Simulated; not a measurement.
# Neighbours in NaLuSe₂, shell by shell

NaLuSe₂, tetragonal, space group P4̄m2 (No. 115); a = 4.315 Å and c = 6.851 Å. The picture shows the structure after relaxing cell and atoms with PBEsol.

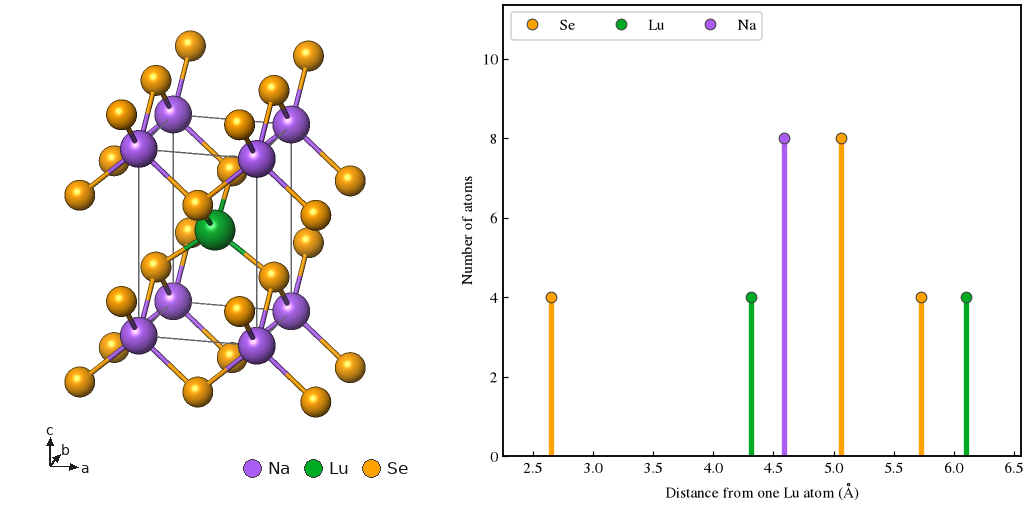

Counting outward from one Lu, the atoms come in shells: 4 Se at 2.65 Å, 4 Lu at 4.31 Å, 8 Na at 4.59 Å and 8 Se at 5.06 Å. These are the distances at which a pair distribution function of the crystal peaks. The nearest other Lu atoms lie 4.31 Å away, 1.63 times as far as the first shell.

```
distance (Å)  element  atoms
       2.652       Se      4
       4.315       Lu      4
       4.587       Na      8
       5.064       Se      8
       5.730       Se      4
       6.102       Lu      4
```

The structure was constructed for the calculation and doesn't come from an experiment.

Run time: 83 s on 2 threads of Arm Neoverse V1, shared host (cell relaxation, PBEsol, NaLuSe2, 4 atoms, k-mesh 6×6×4, cutoff 420 eV).
